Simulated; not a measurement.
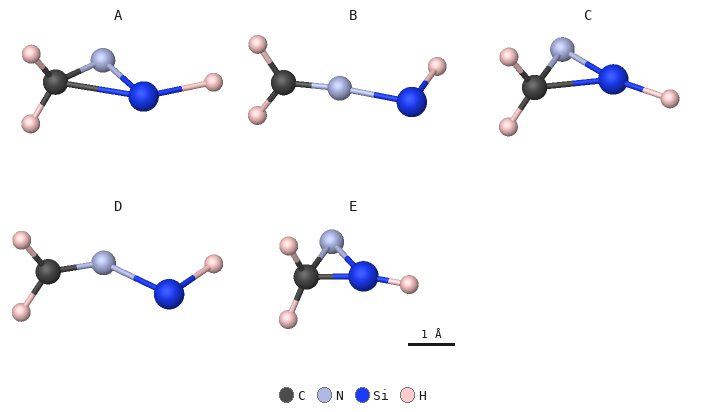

5 geometries from one relaxation of CH₃NSi, in shuffled order. The picture is a ball-and-stick view, seen from a free direction.

Theory: RKS PBE-D4/def2-SVP. Set-up: force threshold 0.03 eV/Å; at most 250 steps.

### Order the frames from highest to lowest energy.

E, C, A, D, B. They are steps 0, 4, 9, 14, 22, at +349.6 kcal/mol, +57.4 kcal/mol, +50.0 kcal/mol, +26.1 kcal/mol relative to the last. The N atom moves most after the best rigid fit: 1.51 Å. Largest moves by element: N 1.51 Å, Si 1.26 Å, H 1.26 Å, C 0.52 Å. Some distances before and after: H–Si 1.951 → 3.654 Å, C–Si 1.270 → 2.946 Å, H–Si 1.065 → 1.547 Å, C–N 1.525 → 1.266 Å. Bonds break, among them: C–Si (1.27 → 2.95 Å). Bond angles that change, for instance: C–N–Si 48.8° → 171.0°, N–Si–H 134.6° → 92.6°, H–C–H 129.6° → 116.5°. After 21 accepted moves (22 points after the start) the energy has fallen by 349.6 kcal/mol. Largest force component: 31 eV/Å at the start, 0.0039 eV/Å at the end. The line search rejected the trial step at point 17 of the run, counted from 0. The run took 9.5 s on 2 threads of Intel Xeon 6975P-C, on a shared host.
